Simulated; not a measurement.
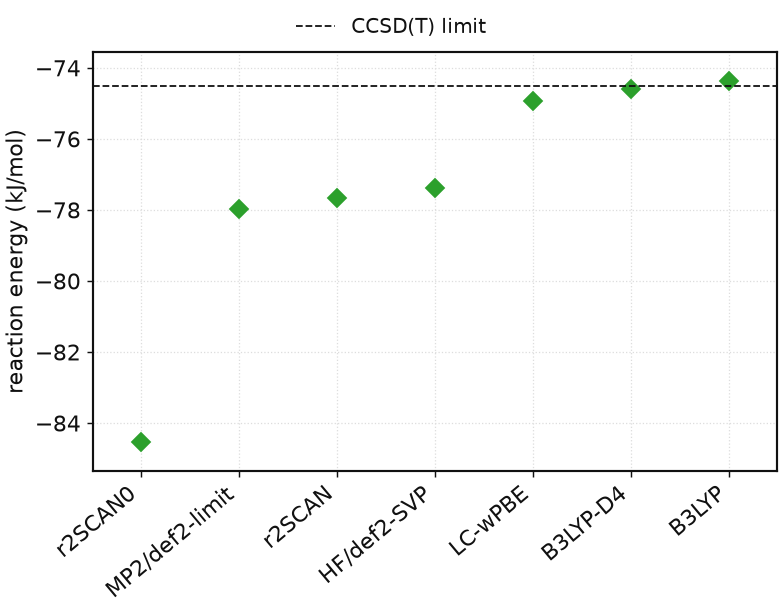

Electronic reaction energy of C₃H₉InO₃ (C[O][In]([O]C)[O]C) + H₂S (S) → C₂H₇InO₂S (C[O][In]([SH])[O]C) + CH₄O (CO) (SMILES in brackets) at several levels (functionals in def2-TZVPP unless a basis is named), isolated molecules at PBE0-D4 triple-zeta geometries, minima by their frequencies, no zero-point or thermal terms. The line is frozen-core CCSD(T) at the basis limit (MP2 extrapolated from triple and quadruple zeta, plus CCSD(T) less MP2 in a smaller set). No dispersion term is added to r2SCAN0, r2SCAN, LC-wPBE and B3LYP. The distance of HF/def2-SVP to the limit includes basis error. Core potentials past Kr.

**What range do the values span, the line included?**

From −84.5 kJ/mol (r2SCAN0) to −74.4 kJ/mol (B3LYP).

**What do zero-point energy and temperature add?**

Zero-point change 11.3 kJ/mol; at 298.15 K and 1 bar the CCSD(T) limit plus thermal terms gives an enthalpy of reaction of −65.7 and a free energy of −67.0 kJ/mol (harmonic PBE0-D4 modes, ideal gas).

Caveats: outer-core shells are correlated without core-valence functions, which makes the correlated values less sure; spin-orbit coupling is left out, and with In it can shift these values; one conformer of each flexible molecule.
